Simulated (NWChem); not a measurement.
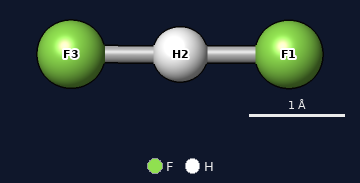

Figure 1. The input geometry (ball-and-stick view, seen on its broad side; atoms are numbered from 1 in the order of the input).

**Single-point calculation of HF2 (charge −1) (part 1 of 2)**

- system: HF2, charge −1, SMILES F[H-]F
- method: MP2/6-31G*, UHF (NWChem 7.3.0)

The geometry was optimised with B97-2/6-31G*.

The input
```
START f2h
memory 2200 mb
charge -1

GEOMETRY noautosym
F     -1.008791     0.331577    -0.487584
H     -0.030391    -0.017798    -0.005329
F      0.949262    -0.370664     0.478570
END

BASIS cartesian
* library 6-31G*
END

SCF
uhf
thresh 1e-06
print medium
END

MP2
freeze core 2
END

TASK mp2 energy
```

Machine: 1 thread of Intel Xeon @ 2.50GHz (Skylake/Cascade Lake), 64 GiB of memory available, shared host.

Command:
```bash
nwchem f2h.nw > f2h.out
```

The program's output
```
Northwest Computational Chemistry Package (NWChem) 7.3.0
             --------------------------------------------------------

           Job information
           ---------------

    nwchem branch   = 7.3.0
    use scalapack   = T
    input           = f2h.nw
    prefix          = f2h.
    data base       = ./f2h.db
    status          = startup
    nproc           =        1

           Memory information
           ------------------

    heap     =     72089594 doubles =      550.0 Mbytes
    stack    =     72089599 doubles =      550.0 Mbytes
    global   =    144179200 doubles =     1100.0 Mbytes (distinct from heap & stack)
    total    =    288358393 doubles =     2200.0 Mbytes
    verify   = yes
    hardfail = no

           Directory information
           ---------------------

  0 permanent = .
  0 scratch   = .

                                NWChem Input Module
                                -------------------

 Scaling coordinates for geometry "geometry" by  1.889725989
 (inverse scale =  0.529177249)

          ------
          auto-z
          ------
  autoz: insufficient variables                     2                    3
     1 autoz failed with cvr_scaling = 1.2 changing to 1.3
  autoz: insufficient variables                     2                    3
     2 autoz failed with cvr_scaling = 1.3 changing to 1.4
  autoz: insufficient variables                     2                    3
     3 autoz failed with cvr_scaling = 1.4 changing to 1.5
  autoz: insufficient variables                     2                    3
     4 autoz failed with cvr_scaling = 1.5 changing to 1.6
  autoz: insufficient variables                     2                    3
     5 autoz failed with cvr_scaling = 1.6 changing to 1.7
  autoz: insufficient variables                     2                    3

 AUTOZ failed to generate good internal coordinates.
 Cartesian coordinates will be used in optimizations.

                             Geometry "geometry" -> ""
                             -------------------------

 Output coordinates in angstroms (scale by  1.889725989 to convert to a.u.)

  No.       Tag          Charge          X              Y              Z
 ---- ---------------- ---------- -------------- -------------- --------------
    1 F                    9.0000    -0.97899353     0.35102863    -0.48303374
    2 H                    1.0000    -0.00059353     0.00165363    -0.00077874
    3 F                    9.0000     0.97905947    -0.35121237     0.48312026

      Atomic Mass
      -----------

      F                 18.998400
      H                  1.007825

 Effective nuclear repulsion energy (a.u.)      26.9942224555

            Nuclear Dipole moment (a.u.)
            ----------------------------
        X                 Y               Z
 ---------------- ---------------- ----------------
    -0.0000000000    -0.0000000000     0.0000000000

            XYZ format geometry
            -------------------
     3
 geometry
 F                    -0.97899353     0.35102863    -0.48303374
 H                    -0.00059353     0.00165363    -0.00077874
 F                     0.97905947    -0.35121237     0.48312026

 Summary of "ao basis" -> "" (cartesian)
 ------------------------------------------------------------------------------
       Tag                 Description            Shells   Functions and Types
 ---------------- ------------------------------  ------  ---------------------
 *                           6-31G*                   on all atoms

                      Basis "ao basis" -> "ao basis" (cartesian)
                      -----
  [basis functions not shown]

 Summary of "ao basis" -> "ao basis" (cartesian)
 ------------------------------------------------------------------------------
       Tag                 Description            Shells   Functions and Types
 ---------------- ------------------------------  ------  ---------------------
 F                           6-31G*                  6       15   3s2p1d
 H                           6-31G*                  2        2   2s

                                 NWChem SCF Module
                                 -----------------

  ao basis        = "ao basis"
  functions       =    32
  atoms           =     3
  alpha electrons =    10
  beta  electrons =    10
  charge          =  -1.00
  wavefunction    = UHF
  input vectors   = atomic
  output vectors  = ./f2h.movecs
  use symmetry    = F
  symmetry adapt  = F

 Summary of "ao basis" -> "ao basis" (cartesian)
 ------------------------------------------------------------------------------
       Tag                 Description            Shells   Functions and Types
 ---------------- ------------------------------  ------  ---------------------
 F                           6-31G*                  6       15   3s2p1d
 H                           6-31G*                  2        2   2s

 Forming initial guess at       0.1s

      Superposition of Atomic Density Guess
      -------------------------------------

 Sum of atomic energies:        -199.24289658

 Renormalizing density from      19.00 to     20

      Non-variational initial energy
      ------------------------------

 Total energy =    -204.937172
 1-e energy   =    -350.212955
 2-e energy   =     118.281561
 HOMO         =      -0.059554
 LUMO         =       0.677173

 Starting SCF solution at       0.1s

 ----------------------------------------------
         Quadratically convergent UHF

 Convergence threshold     :          1.000E-06
 Maximum no. of iterations :           30
 Integral*density screening:          1.000E-08
 ----------------------------------------------

              iter       energy          gnorm     gmax       time
             ----- ------------------- --------- --------- --------
                 1     -199.3955122087  8.40D-01  2.09D-01      0.2
                 2     -199.4445492963  1.07D-01  4.03D-02      0.3
                 3     -199.4456509560  6.07D-03  1.98D-03      0.4
                 4     -199.4456552501  6.58D-06  2.66D-06      0.7
                 5     -199.4456552501  6.62D-08  2.18D-08      0.9

       Final UHF  results
       ------------------

         Total SCF energy =   -199.445655250114
      One electron energy =   -341.168841528324
      Two electron energy =    114.728963822685
 Nuclear repulsion energy =     26.994222455525

                       Sz =      0.0000
                 Sz(Sz+1) =      0.0000
                      S^2 =      0.0000

        Time for solution =      0.7s

          Final alpha eigenvalues
          -----------------------

              1
    1  -25.8972
    2  -25.8962
    3   -1.2033
    4   -1.1566
    5   -0.4162
    6   -0.2762
    7   -0.2762
    8   -0.2556
    9   -0.2556
   10   -0.2224
   11    0.6759
   12    1.2293
   13    1.5260
   14    1.7321
   15    1.7650
   16    1.7650
   17    1.8824
   18    1.8824
   19    2.0924
   20    2.4181

          Final beta eigenvalues
          ----------------------

              1
    1  -25.8972
    2  -25.8962
    3   -1.2033
    4   -1.1566
    5   -0.4162
    6   -0.2762
    7   -0.2762
    8   -0.2556
    9   -0.2556
   10   -0.2224
   11    0.6759
   12    1.2293
   13    1.5260
   14    1.7321
   15    1.7650
   16    1.7650
   17    1.8824
   18    1.8824
   19    2.0924
   20    2.4181

                    UHF Final Alpha Molecular Orbital Analysis
                    ------------------------------------------

 Vector    2  Occ=1.000000D+00  E=-2.589623D+01
              MO Center=  9.8D-01, -3.5D-01,  4.8D-01, r^2= 1.2D-02
   Bfn.  Coefficient  Atom+Function         Bfn.  Coefficient  Atom+Function
  ----- ------------  ---------------      ----- ------------  ---------------
    18      0.994353  3 F  s

 Vector    3  Occ=1.000000D+00  E=-1.203293D+00
              MO Center= -2.4D-02,  8.7D-03, -1.2D-02, r^2= 1.5D+00
   Bfn.  Coefficient  Atom+Function         Bfn.  Coefficient  Atom+Function
  ----- ------------  ---------------      ----- ------------  ---------------
     2      0.364166  1 F  s                 19      0.354494  3 F  s
     6      0.336347  1 F  s                 23      0.326686  3 F  s
     1     -0.160714  1 F  s                 18     -0.156374  3 F  s

 Vector    4  Occ=1.000000D+00  E=-1.156584D+00
              MO Center=  2.5D-02, -8.8D-03,  1.2D-02, r^2= 1.6D+00
   Bfn.  Coefficient  Atom+Function         Bfn.  Coefficient  Atom+Function
  ----- ------------  ---------------      ----- ------------  ---------------
    23     -0.389075  3 F  s                  6      0.380157  1 F  s
    19     -0.371390  3 F  s                  2      0.362045  1 F  s
    18      0.168937  3 F  s                  1     -0.164761  1 F  s

 Vector    5  Occ=1.000000D+00  E=-4.162405D-01
              MO Center= -7.1D-03,  2.7D-03, -3.5D-03, r^2= 1.7D+00
   Bfn.  Coefficient  Atom+Function         Bfn.  Coefficient  Atom+Function
  ----- ------------  ---------------      ----- ------------  ---------------
     3      0.324411  1 F  px                20     -0.321184  3 F  px
     7      0.241058  1 F  px                24     -0.238610  3 F  px
    16      0.209239  2 H  s                  6     -0.169554  1 F  s
    23     -0.168549  3 F  s                  5      0.159935  1 F  pz
    22     -0.158616  3 F  pz

 Vector    6  Occ=1.000000D+00  E=-2.761955D-01
              MO Center= -4.6D-02,  1.6D-02, -2.2D-02, r^2= 1.7D+00
   Bfn.  Coefficient  Atom+Function         Bfn.  Coefficient  Atom+Function
  ----- ------------  ---------------      ----- ------------  ---------------
     4      0.417101  1 F  py                21      0.397133  3 F  py
     8      0.344221  1 F  py                25      0.328331  3 F  py
     3      0.173702  1 F  px                20      0.166333  3 F  px

 Vector    7  Occ=1.000000D+00  E=-2.761954D-01
              MO Center= -4.6D-02,  1.6D-02, -2.2D-02, r^2= 1.7D+00
   Bfn.  Coefficient  Atom+Function         Bfn.  Coefficient  Atom+Function
  ----- ------------  ---------------      ----- ------------  ---------------
     5      0.409276  1 F  pz                22      0.389952  3 F  pz
     9      0.337730  1 F  pz                26      0.322428  3 F  pz
     3     -0.160354  1 F  px                20     -0.152833  3 F  px

 Vector    8  Occ=1.000000D+00  E=-2.555603D-01
              MO Center=  4.6D-02, -1.6D-02,  2.3D-02, r^2= 1.8D+00
   Bfn.  Coefficient  Atom+Function         Bfn.  Coefficient  Atom+Function
  ----- ------------  ---------------      ----- ------------  ---------------
    22     -0.407379  3 F  pz                 5      0.389251  1 F  pz
    26     -0.325346  3 F  pz                 9      0.310227  1 F  pz
    21     -0.180483  3 F  py                 4      0.172456  1 F  py

 Vector    9  Occ=1.000000D+00  E=-2.555603D-01
              MO Center=  4.6D-02, -1.6D-02,  2.3D-02, r^2= 1.8D+00
   Bfn.  Coefficient  Atom+Function         Bfn.  Coefficient  Atom+Function
  ----- ------------  ---------------      ----- ------------  ---------------
    21     -0.405170  3 F  py                 4      0.387171  1 F  py
    25     -0.323601  3 F  py                 8      0.308548  1 F  py
    20     -0.200802  3 F  px                 3      0.191794  1 F  px
    24     -0.160321  3 F  px                 7      0.152909  1 F  px

 Vector   10  Occ=1.000000D+00  E=-2.223650D-01
              MO Center=  7.3D-03, -2.6D-03,  3.6D-03, r^2= 1.8D+00
   Bfn.  Coefficient  Atom+Function         Bfn.  Coefficient  Atom+Function
  ----- ------------  ---------------      ----- ------------  ---------------
    20      0.393070  3 F  px                 3      0.390516  1 F  px
    24      0.331166  3 F  px                 7      0.329266  1 F  px
    22      0.193946  3 F  pz                 5      0.192695  1 F  pz
    26      0.163422  3 F  pz                 9      0.162452  1 F  pz

 Vector   11  Occ=0.000000D+00  E= 6.759120D-01
              MO Center=  2.8D-04,  2.5D-03, -7.3D-04, r^2= 1.9D+00
   Bfn.  Coefficient  Atom+Function         Bfn.  Coefficient  Atom+Function
  ----- ------------  ---------------      ----- ------------  ---------------
    17      1.847396  2 H  s                  6     -0.805840  1 F  s
    23     -0.803338  3 F  s                  7     -0.404543  1 F  px
    24      0.403775  3 F  px                 9     -0.199395  1 F  pz
    26      0.199450  3 F  pz                 3     -0.155944  1 F  px
    20      0.155594  3 F  px

 Vector   12  Occ=0.000000D+00  E= 1.229345D+00
              MO Center= -1.3D-03,  1.8D-03, -1.1D-03, r^2= 1.0D+00
   Bfn.  Coefficient  Atom+Function         Bfn.  Coefficient  Atom+Function
  ----- ------------  ---------------      ----- ------------  ---------------
    17     -1.099836  2 H  s                 16      1.044137  2 H  s
     6      0.514545  1 F  s                 23      0.516563  3 F  s
     3     -0.265495  1 F  px                20      0.264634  3 F  px
     2     -0.195450  1 F  s                 19     -0.196061  3 F  s
    12      0.174689  1 F  dxz               29      0.174516  3 F  dxz

 Vector   13  Occ=0.000000D+00  E= 1.526016D+00
              MO Center= -2.6D-04,  1.6D-04, -1.5D-04, r^2= 3.3D+00
   Bfn.  Coefficient  Atom+Function         Bfn.  Coefficient  Atom+Function
  ----- ------------  ---------------      ----- ------------  ---------------
     6      2.601616  1 F  s                 23     -2.601560  3 F  s
     2     -1.310387  1 F  s                 19      1.310576  3 F  s
    10     -0.661355  1 F  dxx               27      0.661753  3 F  dxx
    15     -0.631569  1 F  dzz               32      0.631758  3 F  dzz
    13     -0.627053  1 F  dyy               30      0.627198  3 F  dyy

 Vector   14  Occ=0.000000D+00  E= 1.732064D+00
              MO Center= -1.8D-03, -2.0D-03,  1.8D-05, r^2= 3.5D+00
   Bfn.  Coefficient  Atom+Function         Bfn.  Coefficient  Atom+Function
  ----- ------------  ---------------      ----- ------------  ---------------
     6      2.227825  1 F  s                 23      2.231325  3 F  s
     2     -1.008462  1 F  s                 19     -1.010411  3 F  s
    17     -0.769593  2 H  s                 13     -0.499378  1 F  dyy
    30     -0.500456  3 F  dyy               15     -0.492601  1 F  dzz
    32     -0.493513  3 F  dzz               10     -0.447409  1 F  dxx

 Vector   15  Occ=0.000000D+00  E= 1.764995D+00
              MO Center= -5.9D-03,  3.3D-03, -3.6D-03, r^2= 2.0D+00
   Bfn.  Coefficient  Atom+Function         Bfn.  Coefficient  Atom+Function
  ----- ------------  ---------------      ----- ------------  ---------------
     8     -0.568677  1 F  py                25     -0.562090  3 F  py
     4      0.546956  1 F  py                21      0.540954  3 F  py
    24     -0.333152  3 F  px                 7     -0.328731  1 F  px
    20      0.320581  3 F  px                 3      0.316225  1 F  px
     9      0.262413  1 F  pz                26      0.257138  3 F  pz
```

The NWChem run behind this (3 atoms in its input) took 1.8 s of wall time on one thread of Intel Xeon Platinum 8175M (Skylake/Cascade Lake). The machine was shared with other jobs, which can slow a run.
